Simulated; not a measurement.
# linear Fe chain: how converged is the conductance?, part 2 of 4

How cheap may the settings be?

DFT PBE, plane waves, PAW; relaxation of a chain's period (the session's first sound run).

So far. Step 2 (Relaxation of atoms and period): The cell's length comes to 2.266 Å with an absolute moment of 3.33 μB a cell.

**3. Transmission between the leads, lattice sites 14, setting base run**

This step: DFT PBE, plane waves, PAW; transmission of a junction in a chain.

System of this step: linear Fe chain, one atom replaced by C. The cell holds 14 atoms: 13 Fe and 1 C. Its edges and angles: a = 7.500 Å, b = 7.500 Å, c = 30.715 Å, α = 90.0°, β = 90.0°, γ = 90.0°. Vacuum lies along a and b. The structure's axis is c.

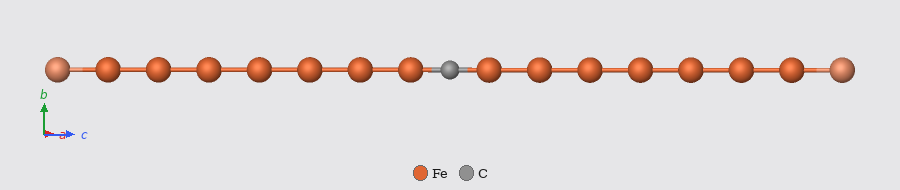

The cell of this step (iron orange, carbon grey). Some periodic images of atoms are drawn too.

The base run has 14 atoms, a box of 7.5 Å, 420 eV and a smearing of 0.05 eV. The cell is read as a scatterer between two semi-infinite leads, named by two sites one period apart, and the states in its potential are matched to the leads' at each energy.

input.yaml

```yaml
crystal:
  lattice:
    - [7.5, 0.0, 0.0]
    - [0.0, 7.5, 0.0]
    - [0.0, 0.0, 30.7152991232]
  atoms:
    - { symbol: Fe, position: [0.5, 0.5, 0.0], spin: 2.95 }
    - { symbol: Fe, position: [0.5, 0.5, 0.07377268], spin: 2.95 }
    - { symbol: Fe, position: [0.5, 0.5, 0.14754536], spin: 2.95 }
    - { symbol: Fe, position: [0.5, 0.5, 0.22131804], spin: 2.95 }
    - { symbol: Fe, position: [0.5, 0.5, 0.295090721], spin: 2.95 }
    - { symbol: Fe, position: [0.5, 0.5, 0.368863401], spin: 2.95 }
    - { symbol: Fe, position: [0.5, 0.5, 0.442636081], spin: 2.95 }
    - { symbol: C, position: [0.5, 0.5, 0.5] }
    - { symbol: Fe, position: [0.5, 0.5, 0.557363919], spin: 2.95 }
    - { symbol: Fe, position: [0.5, 0.5, 0.631136599], spin: 2.95 }
    - { symbol: Fe, position: [0.5, 0.5, 0.704909279], spin: 2.95 }
    - { symbol: Fe, position: [0.5, 0.5, 0.77868196], spin: 2.95 }
    - { symbol: Fe, position: [0.5, 0.5, 0.85245464], spin: 2.95 }
    - { symbol: Fe, position: [0.5, 0.5, 0.92622732], spin: 2.95 }
magnetization:
  spin_polarized: true
kpoints:
  mp_grid: { grid: [1, 1, 4] }
scf:
  occupations: { method: fermi_dirac, width: 0.05 }
hamiltonian:
  xc: pbe
output:
  transmission:
    e_range: [-2, 2]
    de: 0.035
    kmesh: [1, 1]
    reduced_basis: true
    leads: [[13, 0]]
  write_potential: true
  write_density: true
  volumetric_format: npy
```

Launch:

```
$ dft run input.yaml --threads 4 --pin off --max-ram 8192MiB --backend cpu --events-out ev --progress --plain --runs-dir out
```

Numbers of over 12 decimals in the logs are rounded to 6 here.

The program printed:

```text
[...]
Crystal: 14 atoms, lattice volume = 1727.736 Å³
Basis set: ecut = 420 eV, 33807 PW (Γ)
Bands: 151, of which v1, the nominal top of the filled ones, is band 106 counted from 1 (105 counted from 0)
Symmetry: 16 space group operations
[...]
k-points: 3 of 4
[...]
Starting moments: Σ|m| = 38.35 μB on 13 of 14 sites
[...]
SCF iter   1: F=—  HF=-58447.268923 eV  |F-HF|=—  |Δ(HF+E_count)|=         —  Δρ=3.39e-2 (↑3.39e-2 ↓2.79e-2)  dr2=5.44e1  dr2_m=1.01e1  M=46.514 μB ∫|m|=46.610 μB  β_m=0.30  ethr=3.10e-3  ⟨swp⟩=8.0  Hψ=3767  notcnv=0  defer=4
[...]
SCF iter  18: F=-58453.240076 eV  HF=-58453.240076 eV  |F-HF|=2.83e-8  |Δ(HF+E_count)|=  6.84e-10  Δρ=1.06e-6 (↑2.28e-7 ↓1.06e-6)  dr2=3.14e-8  dr2_m=3.63e-9  M=41.191 μB ∫|m|=42.683 μB  ethr=9.54e-12  ⟨swp⟩=12.7  Hψ=4380  notcnv=0
SCF 1 converged in 18 iterations: F = -58453.240076 eV  dr2 = 3.14e-8
[...]
transmission: 76 of 456 steps passed
transmission: 114 of 456 steps passed
[...]
transmission: 456 of 456 steps passed
Symmetry: 8 space group operations
[...]
Starting moments: Σ|m| = 38.35 μB on 13 of 14 sites; this step starts from the density that it was given
[...]
SCF iter   2: F=—  HF=-58553.746871 eV  |F-HF|=—  |Δ(HF+E_count)|=    1.01e2  Δρ=1.53e-1 (↑1.16e-1 ↓1.53e-1)  dr2=5.42e3  dr2_m=8.94e1  M=22.376 μB ∫|m|=23.280 μB  ethr=4.72e-7  ⟨swp⟩=1.3  Hψ=6303  notcnv=0
[...]
spin=Collinear: Resta preconditioning applied to the charge; magnetization (m = ρ↑ − ρ↓) channel mixes plain (no charge-response kernel on spin).
SCF iter   3: F=—  HF=-58458.084654 eV  |F-HF|=—  |Δ(HF+E_count)|=    9.57e1  Δρ=6.38e-2 (↑8.54e-3 ↓6.38e-2)  dr2=4.14e2  dr2_m=1.36e1  M=40.170 μB ∫|m|=41.838 μB  ethr=5.18e-6  ⟨swp⟩=1.0  Hψ=4752  notcnv=0
SCF iter   4: F=—  HF=-58453.245784 eV  |F-HF|=—  |Δ(HF+E_count)|=    4.84e0  Δρ=3.60e-3 (↑3.53e-4 ↓3.60e-3)  dr2=4.96e-1  dr2_m=4.36e-2  M=41.178 μB ∫|m|=42.670 μB  ethr=2.01e-6  ⟨swp⟩=1.0  Hψ=2967  notcnv=0
an SCF along what the orbitals of the run's state read of its open shells (or to have them read: on a GPU, or by another smearing), with 8 of the crystal's symmetry operations given up, reached no lower state that the run goes on to. This is no proof of a minimum
[...]
SCF iter   4: F=—  HF=-58453.240113 eV  |F-HF|=—  |Δ(HF+E_count)|=   4.89e-3  Δρ=4.34e-4 (↑5.43e-5 ↓4.34e-4)  dr2=1.05e-2  dr2_m=6.23e-4  M=41.190 μB ∫|m|=42.681 μB  ethr=4.72e-7  ⟨swp⟩=1.0  Hψ=2296  notcnv=0
[...]
WARN: The output density's exchange-correlation potential varies sharply where the density is thin. Do not read a vacuum level from v_tot or v_xc, or from such a field of the output density. On a cell that repeats whose density bears no net charge and no dipole along the vacuum's axis use v_es (v_loc + v_h of the components); under efield.dipole_correction with no amplitude use v_es + v_field, which holds any externa [...]
SCF converged after 18 iterations
Magnetization: 41.1906 μB (126.5953 up, 85.4047 down)
Absolute magnetization: 42.6830 μB (∫|ρ↑−ρ↓|, with the PAW one-centre terms)
[...]
Per-site moments (μB) at R_I (Å): [(2.963277, 0.934704), (2.976840, 0.934704), (2.965656, 0.934704), (2.968049, 0.934704), (2.962053, 0.934704), (2.912782, 0.934704), (2.090190, 0.726804), (-0.349438, 0.726804), (2.090190, 0.726804), (2.912782, 0.934704), (2.962053, 0.934704), (2.968049, 0.934704), (2.965656, 0.934704), (2.976840, 0.934704)]
Free energy (F): -58453.240076 eV
[...]
Internal energy: -58453.005911 eV  (E = F + TS)
E sigma→0 (E₀):  -58453.122994 eV
Entropy (-TS):   -0.234165 eV (-16.726 meV/atom)
Fermi energy:    -2.003935 eV
[...]
--- Band table (eV; the first three rows and the last of 6) ---
  k-point 0 ↑: bands = [... 102 lower, -4.3781, -4.3317, -4.1696, -4.1575, -4.1348, -3.9364, -3.8958, -3.8958, ... 41 higher]
  k-point 1 ↑: bands = [... 102 lower, -4.2954, -4.2255, -4.1586, -4.1575, -4.1348, -4.0076, -4.0076, -3.9331, ... 41 higher]
  k-point 2 ↑: bands = [... 102 lower, -4.1837, -4.1837, -4.1575, -4.1348, -4.1200, -4.1200, -4.0446, -4.0069, ... 41 higher]
  k-point 2 ↓: bands = [... 102 lower, -1.4401, -1.4182, -1.3906, -1.3531, -1.3417, -1.3391, -1.3194, -1.3194, ... 41 higher]
--- Transmission ---
  basis      : 497 plane waves across, 38 finite elements along
  points     : 1, standing for a mesh of 1 x 1
  filling    : by the input's occupations and mesh, since the crystals that have channels conduct as metals do. If one of these is a semiconductor, that mesh has misplaced its level
  energies   : 115 from -2.000000 to 1.990000 eV about the Fermi level, 0.035000 eV apart; the leads are filled to 0.000000 eV, and channels, transmission and decay are at -0.005000 eV
  crystal 0  : Fe1, at the sites [13, 0], period 2.2659 Å, over 29.46 Å; its Hamiltonian steps by up to 11.5 meV
    offset         : up to 0.0000 Å between an atom of the period and one for which it stands
    filled         : 2.0 meV over the level at which it is neutral
    channels       : 1.000000e0 up, 5.000000e0 down
    conductance    : 4.1306e14 S/m² at 300 K; may be off by some 0.0 % by where its bands' edges are placed, 0.0 % from the distance to neutral
  junction   : crystal 0 to crystal 0, 0.43 to 28.88 Å
    transmission   : 9.725856e-1 up, 3.071712e0 down
    error estimate : 5.584244e-5 up, 1.845968e-3 down from the reduction of the transverse basis, at the most 5.382990e-3 at 0.625000 eV
    conductance    : 2.7840e14 S/m² at 300 K (2.7827e14 on every other energy)
    error estimate : 0.0 % from the energy spacing and 0.0 % from band edges of the leads and from resonances (wavevectors taken as independent; lower de), 0.0 % from the reduction of the transverse basis, 0.5 % from the steps of its leads' Hamiltonians or their offsets (lay more layers), 0.0 % from the distance to neutral
    resistance     : 3.5883e-4 Ω µm² beyond half of each lead's own
```

Wall time 5.2 min (4 threads of AMD EPYC 9R14 (Zen 4), shared host); peak memory 5.5 GiB; 19 min of CPU time.

Numbers from this step:

```
energy at zero smearing                                       : -58453.1230 eV
total moment                                                  : 41.19 μB
absolute moment                                               : 42.68 μB
transmission at the energy nearest the Fermi level, spin up   : 0.9726
transmission at the energy nearest the Fermi level, spin down : 3.072
channels at the energy nearest the Fermi level, spin up       : 1
channels at the energy nearest the Fermi level, spin down     : 5
step of the lead's Hamiltonian                                : 11.5 meV
conductance of the lead as this run defines it                : 2.999 G₀
conductance of the junction                                   : 2.021 G₀
```

Transmission against energy, zero at the Fermi level:

| energy (eV) | spin up | spin down |
| --- | --- | --- |
| -2.000 | 2.74 | 0.325 |
| -1.790 | 2.75 | 0.320 |
| -1.615 | 2.62 | 0.318 |
| -1.405 | 2.36 | 0.313 |
| -1.195 | 1.85 | 1.35 |
| -0.985 | 0.468 | 1.96 |
| -0.810 | 0.660 | 1.95 |
| -0.600 | 0.848 | 2.56 |
| -0.390 | 0.965 | 2.86 |
| -0.215 | 1.000 | 2.93 |
| -0.145 | 0.998 | 3.41 |
| -0.005 | 0.973 | 3.07 |
| 0.205 | 0.901 | 3.01 |
| 0.415 | 0.822 | 3.02 |
| 0.590 | 0.765 | 3.07 |
| 0.800 | 0.712 | 3.05 |
| 1.010 | 0.672 | 3.06 |
| 1.185 | 0.644 | 2.99 |
| 1.395 | 0.640 | 2.98 |
| 1.605 | 0.998 | 2.96 |
| 1.815 | 1.19 | 2.78 |

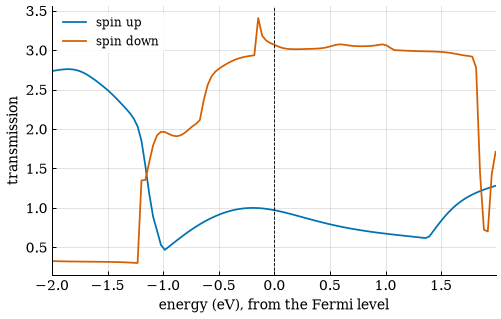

Transmission, plotted against energy.

The open channels of the lead by energy, zero at the Fermi level:

| energy (eV) | spin up | spin down |
| --- | --- | --- |
| -2.000 | 4 | 1 |
| -1.510 | 4 | 1 |
| -0.985 | 1 | 3 |
| -0.495 | 1 | 4 |
| -0.005 | 1 | 5 |
| 0.485 | 1 | 6 |
| 1.010 | 1 | 5 |
| 1.500 | 3 | 4 |

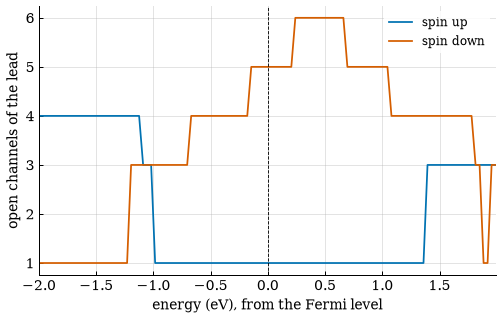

Open channels of the lead against energy.

Site moment by atom:

| atom | site moment (μB) |
| --- | --- |
| Fe1 | 2.96 |
| Fe2 | 2.98 |
| Fe3 | 2.97 |
| Fe4 | 2.97 |
| Fe5 | 2.96 |
| Fe6 | 2.91 |
| Fe7 | 2.09 |
| C8 | -0.35 |
| Fe9 | 2.09 |
| Fe10 | 2.91 |
| Fe11 | 2.96 |
| Fe12 | 2.97 |
| Fe13 | 2.97 |
| Fe14 | 2.98 |

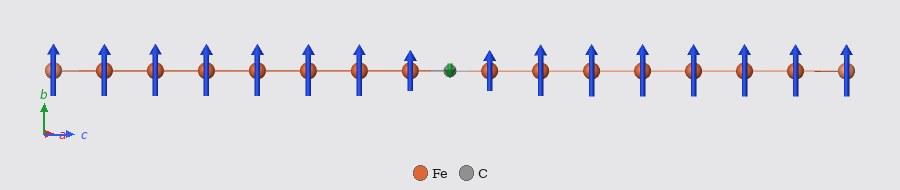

Site moment as arrows, the longest 2.98 μB. Up and down stand for the sign. Arrows give size and sign along the axis of quantisation, drawn up and down the page. Each arrow also spans its atom, so small moments look longer than they are. The two directions have two colours. Some periodic images of atoms are drawn too.

By hand: the program gives 2.7840 × 10^14 S/m² over the cell's cross-section of 56.25 Å² = 5.625 × 10^-19 m², so one cell conducts 1.566 × 10^-4 S. Divided by G0 = 2e²/h = 7.748 × 10^-5 S this is 2.02 G0, a resistance of 6.39 kΩ.

The conductance is 2.02 G₀, with 1 spin-up and 5 spin-down channels open in the lead. The lead's Hamiltonian steps by 11.5 meV, which the program lets pass, though it counts in the error estimate.

**4. Transmission, lattice sites 8, k-mesh 1×1×8**

System of this step: linear Fe chain, one atom replaced by C. The cell holds 8 atoms: 7 Fe and 1 C. Its edges and angles: a = 7.500 Å, b = 7.500 Å, c = 17.120 Å, α = 90.0°, β = 90.0°, γ = 90.0°. Vacuum lies along a and b. The structure's axis is c.

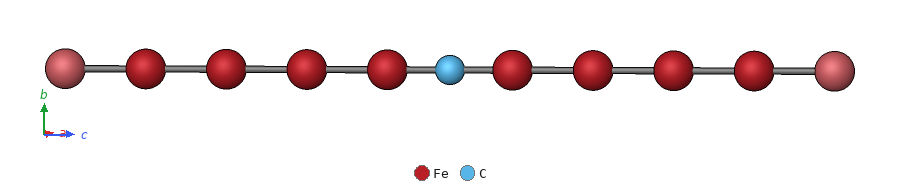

The cell of this step (iron red, carbon blue). Some periodic images of atoms are drawn too.

From the base run, the number of lead atoms is changed: the potential has to level off between the scatterer and its image for the ends to act as leads. Against the base run, the mesh along the wire has 8 points against 4.

input.yaml

```yaml
crystal:
  lattice:
    - [7.5, 0.0, 0.0]
    - [0.0, 7.5, 0.0]
    - [0.0, 0.0, 17.119599499]
  atoms:
    - { symbol: Fe, position: [0.5, 0.5, 0.0], spin: 2.95 }
    - { symbol: Fe, position: [0.5, 0.5, 0.132359985], spin: 2.95 }
    - { symbol: Fe, position: [0.5, 0.5, 0.264719971], spin: 2.95 }
    - { symbol: Fe, position: [0.5, 0.5, 0.397079956], spin: 2.95 }
    - { symbol: C, position: [0.5, 0.5, 0.5] }
    - { symbol: Fe, position: [0.5, 0.5, 0.602920044], spin: 2.95 }
    - { symbol: Fe, position: [0.5, 0.5, 0.735280029], spin: 2.95 }
    - { symbol: Fe, position: [0.5, 0.5, 0.867640015], spin: 2.95 }
magnetization:
  spin_polarized: true
kpoints:
  mp_grid: { grid: [1, 1, 8] }
scf:
  occupations: { method: fermi_dirac, width: 0.05 }
hamiltonian:
  xc: pbe
output:
  transmission:
    e_range: [-2, 2]
    de: 0.035
    kmesh: [1, 1]
    reduced_basis: true
    leads: [[7, 0]]
  write_potential: true
  write_density: true
  volumetric_format: npy
```

The program printed:

```text
[...]
Crystal: 8 atoms, lattice volume = 962.977 Å³
Basis set: ecut = 420 eV, 18809 PW (Γ)
Bands: 82, of which v1, the nominal top of the filled ones, is band 58 counted from 1 (57 counted from 0)
Symmetry: 16 space group operations
[...]
k-points: 5 of 8
[...]
Starting moments: Σ|m| = 20.65 μB on 7 of 8 sites
[...]
SCF iter   1: F=—  HF=-31588.627189 eV  |F-HF|=—  |Δ(HF+E_count)|=         —  Δρ=3.58e-2 (↑3.58e-2 ↓3.36e-2)  dr2=3.76e1  dr2_m=6.96e0  M=25.999 μB ∫|m|=26.045 μB  β_m=0.30  ethr=3.10e-3  ⟨swp⟩=7.0  Hψ=3358  notcnv=0  defer=5
[...]
SCF iter  18: F=-31589.550953 eV  HF=-31589.550953 eV  |F-HF|=2.56e-8  |Δ(HF+E_count)|=   2.15e-9  Δρ=1.27e-6 (↑3.01e-7 ↓1.27e-6)  dr2=2.79e-8  dr2_m=2.64e-9  M=21.187 μB ∫|m|=22.577 μB  ethr=3.58e-11  ⟨swp⟩=10.7  Hψ=3149  notcnv=0
SCF 1 converged in 18 iterations: F = -31589.550953 eV  dr2 = 2.79e-8
[...]
transmission: 44 of 264 steps passed
transmission: 66 of 264 steps passed
[...]
transmission: 264 of 264 steps passed
Symmetry: 8 space group operations
[...]
SCF iter   4: F=—  HF=-31589.550933 eV  |F-HF|=—  |Δ(HF+E_count)|=   3.31e-3  Δρ=1.27e-4 (↑2.01e-5 ↓1.27e-4)  dr2=2.57e-4  dr2_m=3.05e-5  M=21.187 μB ∫|m|=22.576 μB  ethr=8.62e-7  ⟨swp⟩=1.0  Hψ=1693  notcnv=0
[...]
SCF converged after 18 iterations
Magnetization: 21.1872 μB (68.5936 up, 47.4064 down)
Absolute magnetization: 22.5768 μB (∫|ρ↑−ρ↓|, with the PAW one-centre terms)
[...]
Per-site moments (μB) at R_I (Å): [(2.967750, 0.934704), (2.955758, 0.934704), (2.925893, 0.934704), (2.088786, 0.726804), (-0.344863, 0.726804), (2.088786, 0.726804), (2.925893, 0.934704), (2.955758, 0.934704)]
Free energy (F): -31589.550953 eV
[...]
Internal energy: -31589.418107 eV  (E = F + TS)
E sigma→0 (E₀):  -31589.484530 eV
Entropy (-TS):   -0.132846 eV (-16.606 meV/atom)
Fermi energy:    -2.108112 eV
[...]
--- Band table (eV; the first three rows and the last of 10) ---
  k-point 0 ↑: bands = [... 54 lower, -4.3263, -4.2729, -4.2507, -4.0039, -4.0039, -3.9325, -3.8840, -3.8840, ... 20 higher]
  k-point 1 ↑: bands = [... 54 lower, -4.3284, -4.2730, -4.2507, -4.0855, -4.0855, -3.9708, -3.8392, -3.8055, ... 20 higher]
  k-point 2 ↑: bands = [... 54 lower, -4.3349, -4.2731, -4.2506, -4.2079, -4.2079, -4.0695, -3.8374, -3.6941, ... 20 higher]
  k-point 4 ↓: bands = [... 54 lower, -1.7353, -1.5990, -1.5783, -1.4888, -1.4600, -1.2653, -1.2293, -1.2293, ... 20 higher]
--- Transmission ---
  basis      : 497 plane waves across, 22 finite elements along
  points     : 1, standing for a mesh of 1 x 1
[...]
filled         : 0.3 meV under the level at which it is neutral
    channels       : 1.000000e0 up, 5.000000e0 down
[...]
junction   : crystal 0 to crystal 0, 0.43 to 15.29 Å
    transmission   : 9.575843e-1 up, 3.093105e0 down
[...]
conductance    : 2.7884e14 S/m² at 300 K (2.7871e14 on every other energy)
[...]
resistance     : 4.8890e-4 Ω µm² beyond half of each lead's own
```

Elapsed: 1.9 min, on 4 threads; peak memory 2.8 GiB.

The run finished; it serves as a test, and its numbers are not taken as the result.

**5. Transmission between the leads, lattice sites 10, k-mesh 1×1×6**

System of this step: linear Fe chain, one atom replaced by C. The cell holds 10 atoms: 9 Fe and 1 C. Its edges and angles: a = 7.500 Å, b = 7.500 Å, c = 21.651 Å, α = 90.0°, β = 90.0°, γ = 90.0°. Vacuum lies along a and b. The structure's axis is c.

From the base run, the number of lead atoms is changed: the potential has to level off between the scatterer and its image for the ends to act as leads. Against the base run, the mesh along the wire has 6 points against 4.

input.yaml

```yaml
crystal:
  lattice:
    - [7.5, 0.0, 0.0]
    - [0.0, 7.5, 0.0]
    - [0.0, 0.0, 21.6514993737]
  atoms:
    - { symbol: Fe, position: [0.5, 0.5, 0.0], spin: 2.95 }
    - { symbol: Fe, position: [0.5, 0.5, 0.104655567], spin: 2.95 }
    - { symbol: Fe, position: [0.5, 0.5, 0.209311133], spin: 2.95 }
    - { symbol: Fe, position: [0.5, 0.5, 0.3139667], spin: 2.95 }
    - { symbol: Fe, position: [0.5, 0.5, 0.418622267], spin: 2.95 }
    - { symbol: C, position: [0.5, 0.5, 0.5] }
    - { symbol: Fe, position: [0.5, 0.5, 0.581377733], spin: 2.95 }
    - { symbol: Fe, position: [0.5, 0.5, 0.6860333], spin: 2.95 }
    - { symbol: Fe, position: [0.5, 0.5, 0.790688867], spin: 2.95 }
    - { symbol: Fe, position: [0.5, 0.5, 0.895344433], spin: 2.95 }
magnetization:
  spin_polarized: true
kpoints:
  mp_grid: { grid: [1, 1, 6] }
scf:
  occupations: { method: fermi_dirac, width: 0.05 }
hamiltonian:
  xc: pbe
output:
  transmission:
    e_range: [-2, 2]
    de: 0.035
    kmesh: [1, 1]
    reduced_basis: true
    leads: [[9, 0]]
  write_potential: true
  write_density: true
  volumetric_format: npy
```

The program printed:

```text
[...]
Crystal: 10 atoms, lattice volume = 1217.897 Å³
Basis set: ecut = 420 eV, 23913 PW (Γ)
Bands: 105, of which v1, the nominal top of the filled ones, is band 74 counted from 1 (73 counted from 0)
Symmetry: 16 space group operations
[...]
k-points: 4 of 6
[...]
Starting moments: Σ|m| = 26.55 μB on 9 of 10 sites
[...]
filled         : 2.0 meV over the level at which it is neutral
    channels       : 1.000000e0 up, 5.000000e0 down
[...]
junction   : crystal 0 to crystal 0, 0.43 to 19.82 Å
    transmission   : 9.615945e-1 up, 3.094290e0 down
[...]
conductance    : 2.7931e14 S/m² at 300 K (2.7909e14 on every other energy)
[...]
resistance     : 4.5234e-4 Ω µm² beyond half of each lead's own
[key lines of the parts left out:]
SCF converged after 18 iterations
Magnetization: 27.7613 μB (87.8807 up, 60.1193 down)
Free energy (F): -40544.129510 eV
Fermi energy:    -2.071992 eV
```

The job ended after 2.9 min (4 threads; peak memory 3.5 GiB).

Side by side:

| quantity | unsound run | this run | difference |
| --- | --- | --- | --- |
| total moment (μB) | 21.187 | 27.761 | -6.57 |
| absolute moment (μB) | 22.577 | 29.245 | -6.67 |
| transmission at the energy nearest the Fermi level, spin up | 0.95758 | 0.96159 | -0.00401 |
| transmission at the energy nearest the Fermi level, spin down | 3.0931 | 3.0943 | -0.00118 |
| step of the lead's Hamiltonian (meV) | 83.2 | 35.6 | 47.6 |
| conductance of the lead as this run defines it (G₀) | 2.9987 | 2.9984 | 2.9e-4 |
| conductance of the junction (G₀) | 2.0243 | 2.0277 | -0.00341 |

The two runs differ clearly in the step of the lead's Hamiltonian: 83.2 meV against 35.6 meV.

The transmission by energy, zero at the Fermi level:

| energy (eV) | spin up | spin down |
| --- | --- | --- |
| -2.0000 | 2.69 | 0.344 |
| -1.7550 | 2.65 | 0.332 |
| -1.5100 | 2.51 | 0.317 |
| -1.2650 | 2.01 | 0.296 |
| -0.9850 | 0.419 | 1.94 |
| -0.7400 | 0.734 | 2.06 |
| -0.4950 | 0.950 | 2.71 |
| -0.2850 | 1.000 | 2.91 |
| -0.2500 | 1.000 | 2.92 |
| -0.1450 | 0.990 | 3.77 |
| -0.0050 | 0.962 | 3.09 |
| 0.2400 | 0.895 | 3.01 |
| 0.4850 | 0.825 | 3.05 |
| 0.7650 | 0.749 | 3.05 |
| 1.0100 | 0.689 | 3.05 |
| 1.2550 | 0.635 | 2.99 |
| 1.5000 | 0.768 | 2.97 |
| 1.7450 | 1.05 | 2.93 |

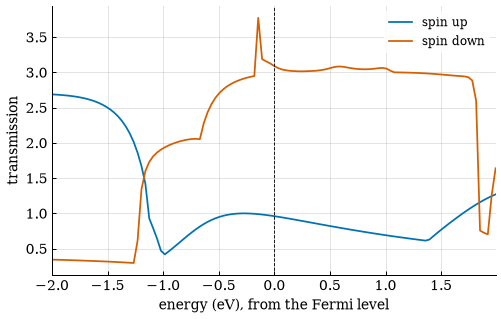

Transmission, plotted against energy.

The conductance is 2.03 G₀, with 1 spin-up and 5 spin-down channels open in the lead. The conductance lies +0.3 % from that of the first transmission run. The lead's Hamiltonian steps by 35.6 meV, which the program calls too much for a lead.

[end of part 2 of 4]

[Logs are printed without paths, hosts, clocks, repeated set-up lines and the standing remarks that a program may print on its own settings, such as how far it seeks lower states.]

[Hosts, paths, dates, database ids (printed as entryN), source tags and the programs' standing remarks are cut or masked in the printed files.]
